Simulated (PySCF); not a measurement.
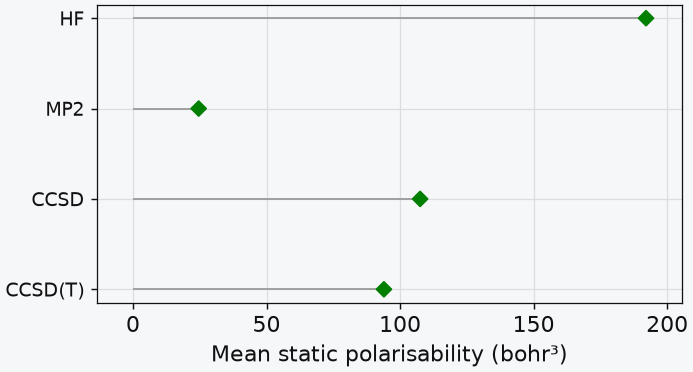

The mean static polarisability of Au⁻ ([Xe] 4f¹⁴ 5d¹⁰ 6s²) across levels of theory. Finite fields; PySCF, x2c-TZVPPall plus 1 diffuse shell for each l, spin-free X2C-1e, unrestricted single determinants, no spin-orbit coupling. 68 core electrons frozen.

> How do the methods compare?

The values run from 25 bohr³ (MP2) to 192 bohr³ (HF).

```csv
Method,Mean static polarisability (bohr³)
HF,192
MP2,25
CCSD,108
CCSD(T),94
```

Cost: the PySCF run behind this took 53 s on one thread of Arm Neoverse V2. The host was shared, so the time is rough. Work shared with other runs, such as the integrals, isn't counted.
